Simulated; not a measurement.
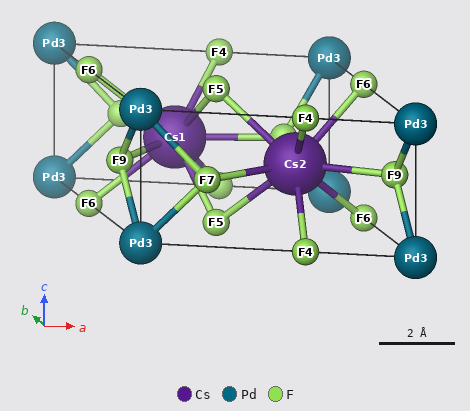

**Figure 1.** The starting structure (ball-and-stick view of the cell of the calculation, seen slightly off an axis; atoms are numbered from 1 in the order of the input).

## Geometry relaxation, with input and output: Cs2PdF6 (part 1 of 3)

Cs2PdF6 (9 atoms in the cell), computed with DFT PBE, scalar-relativistic, plane waves, PAW, spin-polarised.

The structure was made by swapping elements on the sites of another compound; it need not be a known phase. It belongs to a series of runs on one base structure; here: Ti6Si2B type (P-62m, No. 189). Figures and captions count atoms from 1; the log counts them from 0 in places.

## Input file
```yaml
crystal:
  lattice:
    - [7.5882598425, 0.0, 0.0]
    - [-3.7941299213, 6.5716257941, 0.0]
    - [0.0, 0.0, 3.7237982262]
  atoms:
    - { symbol: Cs, position: [0.3333333333, 0.6666666667, 0.5] }
    - { symbol: Cs, position: [0.6666666667, 0.3333333333, 0.5] }
    - { symbol: Pd, position: [0.0, 0.0, 0.0], spin: 1.65 }
    - { symbol: F, position: [0.5996, 0.0, 0.0], spin: 0.45 }
    - { symbol: F, position: [0.4004, 0.4004, 0.0], spin: 0.45 }
    - { symbol: F, position: [0.0, 0.5996, 0.0], spin: 0.45 }
    - { symbol: F, position: [0.2418, 0.0, 0.5], spin: 0.41 }
    - { symbol: F, position: [0.7582, 0.7582, 0.5], spin: 0.41 }
    - { symbol: F, position: [0.0, 0.2418, 0.5], spin: 0.41 }
basis:
  ecutwfc: 420
kpoints:
  mp_grid: { grid: [3, 3, 6] }
hamiltonian:
  xc: pbe
scf:
  occupations: { method: gaussian, width: 0.1 }
  lower_state_search: "off"
output:
  forces: true
  stress: true
  eigenvalues: true
  populations: true
magnetization:
  spin_polarized: true
relax:
  adjacent_minimum: "off"
  f_tol: 0.04
  max_steps: 70
  cell: { stress_tol: 0.4 }
```

Hardware: 1 thread of Arm Neoverse V1, 24 GiB of memory available, shared host.

Launched with:
```bash
dft run input.yaml --threads 1 --pin off --max-ram 2560MiB --backend cpu --events-out ev --progress --plain --runs-dir out
```

## Output
```
Engine: dft, aarch64-unknown-linux-gnu
Pseudopotentials: kind: paw
Pseudopotential: Cs, paw, valence charge 9, recommended cutoff 420 eV (normal), Cs.paw
Pseudopotential: Pd, paw, valence charge 18, recommended cutoff 420 eV (normal), Pd.paw
Pseudopotential: F, paw, valence charge 7, recommended cutoff 420 eV (normal), F.paw
Functional definition: PBE
  parameter kappa = 0.804
  parameter beta = 0.06672455060314922
  exchange = pbe_x(kappa = kappa, mu = beta*pi^2/3)
  correlation = pbe_c(beta = beta)
Crystal: 9 atoms, lattice volume = 185.695 Å³
Basis set: ecut = 420 eV, 3613 PW (Γ), exchange–correlation on 108×108×50 points (8 copies of the dense FFT grid, shifted against one another)
Bands: 51, of which v1, the nominal top of the filled ones, is band 39 counted from 1 (38 counted from 0)
Symmetry: 12 space group operations
Space group: P-62m (ITA 189), of the structure as read, at distance tolerance 5.7e-5 Å
Magnetic group: BNS 189.221 (UNI 1451), of the structure as read, at distance tolerance 5.7e-5 Å
k-points: 12 of 54 (time reversal used)
Non-local potential: Cs, projectors of the file, l = 0: 3, l = 1: 2, l = 2: 2, l = 3: 2
Non-local potential: Pd, projectors of the file, l = 0: 2, l = 1: 2, l = 2: 2, l = 3: 1
Non-local potential: F, projectors of the file, l = 0: 2, l = 1: 2, l = 2: 1
PAW form: soft (Blöchl's): semilocal exchange-correlation on the pseudo side does not see the compensation charge
PAW one-centre angular grid: Cs, 194 points (default); XC on 64 Gauss nodes
PAW one-centre angular grid: Pd, 590 points (default); XC on 64 Gauss nodes
PAW one-centre angular grid: F, 110 points (default); XC on 64 Gauss nodes
Initial density: superposition of atomic densities (chi_scale 0.1, normalization cell, long waves kept (reshape's long-wave potential 0.05 eV rms))
Starting moments: Σ|m| = 4.23 μB on 7 of 9 sites
Initial wavefunctions: pseudopotential atomic-orbital guess
Functional: x = pbe(κ = 0.804, μ = 0.2195149727645171), c = pbe(β = 0.06672455060314922)
SCF iter   1: F=—  HF=-23170.055108 eV  |F-HF|=—  |Δ(HF+E_count)|=         —  Δρ=1.10e-1 (↑6.02e-2 ↓1.10e-1)  dr2=5.04e1  dr2_m=2.45e0  M=3.964 μB ∫|m|=4.138 μB  β_m=0.30  ethr=3.10e-3  ⟨swp⟩=9.2  Hψ=5588  notcnv=0  defer=2
preconditioner: auto → Kerker (q_TF=auto, 2.361 Å⁻¹)  [metal: Δε(μ)=0.019 eV  Ē_g=11.566 eV  σ=0.100 eV  W_gap=0.11  n_scr=32 (ndim 8)  ℏωp=22.1 eV  f_vac=0.036  D(μ)=11.52/eV (n_scr^D=116)]
spin=Collinear: Kerker preconditioning applied to the charge; magnetization (m = ρ↑ − ρ↓) channel mixes plain (no charge-response kernel on spin).
SCF iter   2: F=—  HF=-23166.164029 eV  |F-HF|=—  |Δ(HF+E_count)|=    3.89e0  Δρ=8.72e-2 (↑2.52e-2 ↓8.72e-2)  dr2=4.51e1  dr2_m=3.41e0  M=4.000 μB ∫|m|=4.286 μB  β_m=0.30  ethr=3.10e-3  ⟨swp⟩=3.5  Hψ=2771  notcnv=0  defer=83
SCF iter   3: F=—  HF=-23163.397715 eV  |F-HF|=—  |Δ(HF+E_count)|=    2.77e0  Δρ=3.54e-2 (↑2.00e-2 ↓3.54e-2)  dr2=1.74e1  dr2_m=4.57e-1  M=4.000 μB ∫|m|=4.130 μB  β_m=0.30  ethr=3.10e-3  ⟨swp⟩=3.1  Hψ=2593  notcnv=0  defer=63
SCF iter   4: F=—  HF=-23163.304021 eV  |F-HF|=—  |Δ(HF+E_count)|=   9.37e-2  Δρ=9.59e-2 (↑1.73e-2 ↓9.59e-2)  dr2=2.99e1  dr2_m=3.36e0  M=4.000 μB ∫|m|=4.078 μB  β_m=0.30  ethr=3.10e-3  ⟨swp⟩=4.5  Hψ=3057  notcnv=0  defer=94
SCF iter   5: F=—  HF=-23161.612386 eV  |F-HF|=—  |Δ(HF+E_count)|=    1.69e0  Δρ=7.24e-2 (↑1.09e-2 ↓7.24e-2)  dr2=2.64e1  dr2_m=1.99e0  M=4.000 μB ∫|m|=4.184 μB  β_m=0.30  ethr=3.10e-3  ⟨swp⟩=3.7  Hψ=2790  notcnv=0  defer=62
SCF iter   6: F=—  HF=-23160.516862 eV  |F-HF|=—  |Δ(HF+E_count)|=    1.10e0  Δρ=5.76e-2 (↑1.73e-2 ↓5.76e-2)  dr2=2.01e1  dr2_m=7.78e-1  M=4.000 μB ∫|m|=4.121 μB  β_m=0.30  ethr=3.10e-3  ⟨swp⟩=3.5  Hψ=1757  notcnv=0  defer=71
SCF iter   7: F=—  HF=-23160.474634 eV  |F-HF|=—  |Δ(HF+E_count)|=   4.22e-2  Δρ=1.11e-1 (↑2.02e-2 ↓1.11e-1)  dr2=4.29e1  dr2_m=5.19e0  M=2.915 μB ∫|m|=3.120 μB  β_m=0.30  ethr=3.10e-3  ⟨swp⟩=4.4  Hψ=2340  notcnv=0  defer=95
SCF iter   8: F=—  HF=-23159.458361 eV  |F-HF|=—  |Δ(HF+E_count)|=    1.02e0  Δρ=3.12e-2 (↑8.26e-3 ↓3.12e-2)  dr2=2.80e0  dr2_m=4.48e-1  M=4.000 μB ∫|m|=4.060 μB  β_m=0.30  ethr=3.10e-3  ⟨swp⟩=3.5  Hψ=1678  notcnv=0  defer=93
SCF iter   9: F=—  HF=-23159.595413 eV  |F-HF|=—  |Δ(HF+E_count)|=   1.37e-1  Δρ=4.31e-2 (↑7.24e-3 ↓4.31e-2)  dr2=5.98e0  dr2_m=8.09e-1  M=4.000 μB ∫|m|=4.111 μB  β_m=0.30  ethr=3.10e-3  ⟨swp⟩=2.9  Hψ=1499  notcnv=0  defer=88
SCF iter  10: F=—  HF=-23160.048264 eV  |F-HF|=—  |Δ(HF+E_count)|=   4.53e-1  Δρ=5.67e-2 (↑8.23e-3 ↓5.67e-2)  dr2=1.52e1  dr2_m=1.05e0  M=4.000 μB ∫|m|=4.138 μB  β_m=0.30  ethr=3.10e-3  ⟨swp⟩=1.7  Hψ=1288  notcnv=0  defer=86
SCF iter  11: F=—  HF=-23159.404278 eV  |F-HF|=—  |Δ(HF+E_count)|=   6.44e-1  Δρ=1.88e-2 (↑1.05e-2 ↓1.88e-2)  dr2=9.03e-1  dr2_m=1.84e-1  M=4.000 μB ∫|m|=4.060 μB  β_m=0.30  ethr=3.10e-3  ⟨swp⟩=3.0  Hψ=1527  notcnv=0  defer=87
SCF iter  12: F=—  HF=-23159.419968 eV  |F-HF|=—  |Δ(HF+E_count)|=   1.57e-2  Δρ=1.37e-2 (↑8.78e-3 ↓1.37e-2)  dr2=8.00e-1  dr2_m=6.87e-2  M=4.000 μB ∫|m|=4.072 μB  β_m=0.30  ethr=1.16e-3  ⟨swp⟩=1.7  Hψ=1339  notcnv=0  defer=90
Mixer restart at iter 12: flushing history
spin-set hold released at iteration 12 (site moments contracting): the magnetisation degrees of freedom join the quasi-Newton model from the next iteration; the mixer history was flushed
SCF iter  13: F=—  HF=-23159.466657 eV  |F-HF|=—  |Δ(HF+E_count)|=   4.67e-2  Δρ=3.00e-2 (↑5.55e-3 ↓3.00e-2)  dr2=1.70e0  dr2_m=5.01e-1  M=4.000 μB ∫|m|=4.084 μB  β_m=0.14  ethr=1.03e-3  ⟨swp⟩=2.2  Hψ=1306  notcnv=0  defer=90  recentre
SCF iter  14: F=—  HF=-23159.405824 eV  |F-HF|=—  |Δ(HF+E_count)|=   6.08e-2  Δρ=9.65e-3 (↑7.17e-3 ↓9.65e-3)  dr2=2.46e-1  dr2_m=5.75e-2  M=4.000 μB ∫|m|=4.077 μB  β_m=0.09  ethr=1.03e-3  ⟨swp⟩=2.1  Hψ=1529  notcnv=0  defer=84
SCF iter  15: F=—  HF=-23159.408655 eV  |F-HF|=—  |Δ(HF+E_count)|=   2.83e-3  Δρ=8.87e-3 (↑5.42e-3 ↓8.87e-3)  dr2=5.34e-2  dr2_m=6.64e-2  M=4.000 μB ∫|m|=4.081 μB  β_m=0.08  ethr=3.15e-4  ⟨swp⟩=1.0  Hψ=1150  notcnv=0  defer=84
SCF iter  16: F=—  HF=-23159.417269 eV  |F-HF|=—  |Δ(HF+E_count)|=   8.61e-3  Δρ=3.51e-3 (↑3.51e-3 ↓3.38e-3)  dr2=2.61e-2  dr2_m=1.40e-2  M=4.000 μB ∫|m|=4.088 μB  β_m=0.34  ethr=6.84e-5  ⟨swp⟩=1.7  Hψ=1500  notcnv=0  defer=84
SCF iter  17: F=—  HF=-23159.424746 eV  |F-HF|=—  |Δ(HF+E_count)|=   7.48e-3  Δρ=4.01e-3 (↑9.32e-4 ↓4.01e-3)  dr2=2.88e-2  dr2_m=9.35e-3  M=4.000 μB ∫|m|=4.097 μB  β_m=0.67  ethr=3.35e-5  ⟨swp⟩=1.5  Hψ=1268  notcnv=0  defer=84
SCF iter  18: F=—  HF=-23159.425856 eV  |F-HF|=—  |Δ(HF+E_count)|=   1.11e-3  Δρ=1.13e-3 (↑2.48e-4 ↓1.13e-3)  dr2=1.18e-3  dr2_m=5.32e-4  M=4.000 μB ∫|m|=4.100 μB  β_m=0.64  ethr=3.35e-5  ⟨swp⟩=1.1  Hψ=1197  notcnv=0  defer=84
SCF iter  19: F=—  HF=-23159.426056 eV  |F-HF|=—  |Δ(HF+E_count)|=   2.00e-4  Δρ=6.11e-4 (↑1.16e-4 ↓6.11e-4)  dr2=9.82e-4  dr2_m=1.38e-4  M=4.000 μB ∫|m|=4.100 μB  β_m=0.78  ethr=1.51e-6  ⟨swp⟩=1.6  Hψ=1686  notcnv=0  defer=84
SCF iter  20: F=—  HF=-23159.426081 eV  |F-HF|=—  |Δ(HF+E_count)|=   2.51e-5  Δρ=9.52e-5 (↑3.19e-5 ↓9.52e-5)  dr2=1.99e-5  dr2_m=3.13e-6  M=4.000 μB ∫|m|=4.100 μB  β_m=0.89  ethr=1.26e-6  ⟨swp⟩=1.5  Hψ=1173  notcnv=0  defer=84
SCF iter  21: F=—  HF=-23159.425863 eV  |F-HF|=—  |Δ(HF+E_count)|=   2.18e-4  Δρ=1.41e-4 (↑2.00e-5 ↓1.41e-4)  dr2=7.21e-5  dr2_m=8.43e-6  M=4.000 μB ∫|m|=4.100 μB  β_m=0.89  ethr=2.55e-8  ⟨swp⟩=2.2  Hψ=1877  notcnv=0  defer=84
SCF iter  22: F=—  HF=-23159.425862 eV  |F-HF|=—  |Δ(HF+E_count)|=   8.74e-7  Δρ=8.37e-5 (↑1.07e-5 ↓8.37e-5)  dr2=2.91e-5  dr2_m=2.71e-6  M=4.000 μB ∫|m|=4.100 μB  β_m=0.91  ethr=2.55e-8  ⟨swp⟩=1.0  Hψ=1140  notcnv=0  defer=84
SCF iter  23: F=—  HF=-23159.425862 eV  |F-HF|=—  |Δ(HF+E_count)|=   6.13e-7  Δρ=1.93e-5 (↑4.98e-6 ↓1.93e-5)  dr2=1.38e-6  dr2_m=1.12e-7  M=4.000 μB ∫|m|=4.100 μB  β_m=0.82  ethr=2.55e-8  ⟨swp⟩=1.0  Hψ=1140  notcnv=0  defer=84
SCF iter  24: F=—  HF=-23159.425862 eV  |F-HF|=—  |Δ(HF+E_count)|=   8.79e-8  Δρ=2.58e-5 (↑4.66e-6 ↓2.58e-5)  dr2=2.31e-6  dr2_m=2.24e-7  M=4.000 μB ∫|m|=4.100 μB  β_m=0.82  ethr=1.77e-9  ⟨swp⟩=2.2  Hψ=1620  notcnv=0  defer=84
SCF iter  25: F=—  HF=-23159.425861 eV  |F-HF|=—  |Δ(HF+E_count)|=   1.50e-7  Δρ=6.05e-6 (↑1.06e-6 ↓6.05e-6)  dr2=1.48e-7  dr2_m=1.33e-8  M=4.000 μB ∫|m|=4.100 μB  β_m=0.81  ethr=1.77e-9  ⟨swp⟩=1.2  Hψ=1249  notcnv=0  defer=84
SCF iter  26: F=-23159.425861 eV  HF=-23159.425861 eV  |F-HF|=7.93e-9  |Δ(HF+E_count)|=   2.28e-9  Δρ=1.90e-6 (↑4.42e-7 ↓1.90e-6)  dr2=1.18e-8  dr2_m=1.86e-9  M=4.000 μB ∫|m|=4.100 μB  ethr=1.28e-10  ⟨swp⟩=13.1  Hψ=5402  notcnv=0
SCF 1 converged in 26 iterations: F = -23159.425861 eV  dr2 = 1.18e-8
  greatest PAW one-centre occupation: 1.000 electrons in one spin orbital (limit 2), on the Pd atom at site 2 (counted from 0), in its partial waves of l = 0
relax step   1: F+E_penalty+E_count = -23159.42586144 eV  Δ(F+E_penalty+E_count) = +0.000e0 eV  max|allowed force component| = 1.639e0 eV/Å  Δτ_max = 0.0000 Å  P = -3.867 GPa  Ω = 185.695 Å³  (26 SCF iters, dr2 threshold 1.00e-7 eV, accepted)
Crystal: 9 atoms, lattice volume = 177.952 Å³
Basis set: ecut = 420 eV, 3505 PW (Γ), exchange–correlation on 108×108×50 points (8 copies of the dense FFT grid, shifted against one another)
Initial density: handed on by an earlier stage of this run
Starting moments: Σ|m| = 4.23 μB on 7 of 9 sites; this step starts from the density that it was given
Initial wavefunctions: those handed on with the density
```

The PBE cell relaxation behind this (9 atoms in its input) took 6.8 min of wall time on one thread of Arm Neoverse V1. The machine was shared, so the time is rough. The program was a development build.
